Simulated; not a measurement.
## Electronic structure of C3H7CdF in real space

The calculation's input:

```
basis:
  gaussian:
    orbitals: def2-TZVPD
crystal:
  periodic: [false, false, false]
  atoms:
    - symbol: C
      position_ang: [-0.937828, -0.899123, 0.403991]
    - symbol: C
      position_ang: [0.514564, -0.540243, 0.674833]
    - symbol: C
      position_ang: [1.267660, -0.026678, -0.547087]
    - symbol: Cd
      position_ang: [0.380724, 1.645258, -1.460130]
    - symbol: F
      position_ang: [-0.436430, 3.191249, -2.302439]
    - symbol: H
      position_ang: [-1.520079, -0.013033, 0.092329]
    - symbol: H
      position_ang: [-1.022475, -1.644626, -0.403429]
    - symbol: H
      position_ang: [-1.431089, -1.315992, 1.295270]
    - symbol: H
      position_ang: [0.561810, 0.204104, 1.488227]
    - symbol: H
      position_ang: [2.303545, 0.248963, -0.293829]
    - symbol: H
      position_ang: [1.329443, -0.806458, -1.324857]
    - symbol: H
      position_ang: [1.035014, -1.434861, 1.065145]
hamiltonian:
  xc: {name: PBE0}
output: {forces: true, orbitals: {seedname: orbitals}}
```

Run with:

```sh
dft run input.yaml --threads 2 --pin off --max-ram 5220MiB --events-out events.jsonl --progress --plain --runs-dir runs
```

Geometry: PBE0-D4/def2-SVP; core potentials replace the inner electrons of Cd.

The calculation used isolated molecule in a Gaussian basis; Kohn-Sham density functional theory, functional PBE0.

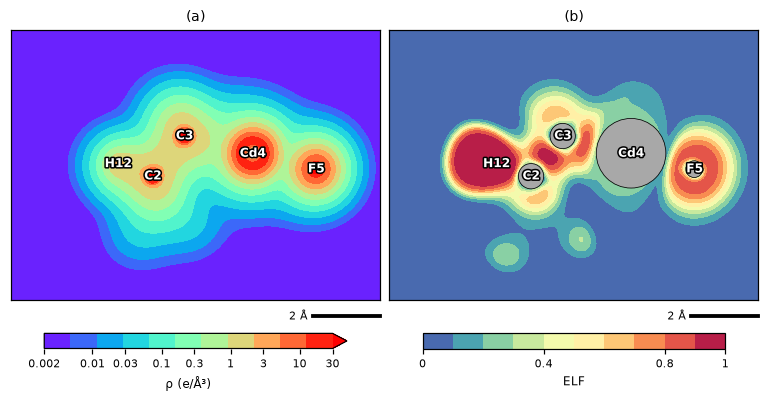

Figure 1. (a) electron density; (b) electron localisation function on the plane of atoms C2, C3 and Cd4. Grey discs cover the atomic cores in the ELF map.

Read the bonding off the picture.

The plane passes through C, Cd, F and H nuclei.
C–C (1.52 Å): the density is about 1.7 e/Å³ at the midpoint; the ELF peaks at about 0.95 between the atoms: a shared electron pair.
Cd–F (1.94 Å): ρ at the midpoint is about 0.8 e/Å³; the ELF peaks at about 0.80 in the valence shell of F, 0.5 Å from its nucleus, and drops to about 0.15 between the two atoms.
C–Cd (2.10 Å): ρ is about 0.75 e/Å³ halfway; the ELF peaks at about 0.85 in the valence shell of C, 0.7 Å from its nucleus, and is about 0.35 at the midpoint.
C–H (1.11 Å): ρ is about 1.9 e/Å³ halfway; the ELF climbs to about 1 towards the hydrogen, as it does in any bond to H (an ordinary covalent bond to hydrogen).
The ELF also peaks beside F5, away from the bonds: lone-pair regions.

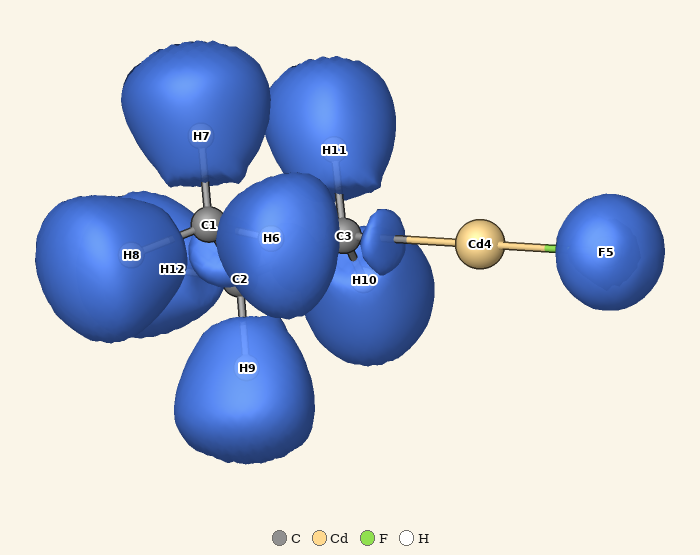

Figure 2. Isosurface of the ELF at 0.8 (blue), seen from one side. Core shells and regions of very low density are left out.

Identify the bonds, lone pairs and shells in this picture.

At this value the surface marks out two regions between bonded C–C atoms (shared pairs), seven regions around hydrogen nuclei, one lobe of the valence shell of C pointing towards Cd (polar bonds) and one region wrapped around F (its valence shell).

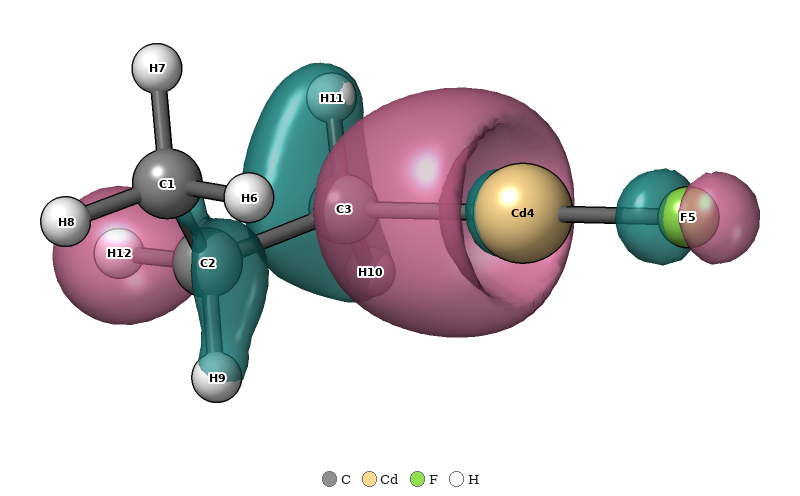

Figure 3. One frontier orbital at ±0.15 Å⁻³ᐟ² (teal and pink are the two phases), seen from one side.

Which orbital is it: HOMO or LUMO?

The HOMO, at −7.83 eV. Its weight (Hirshfeld) is mainly on C3 (about 35 %), Cd4 (about 30 %), C2 (about 10 %) and H12 (about 5 %).

Run time: the run behind this (12 atoms in its input) took 11 s of wall time on 2 threads of Arm Neoverse V2. The host was shared, so the time is rough. The program was a development build.
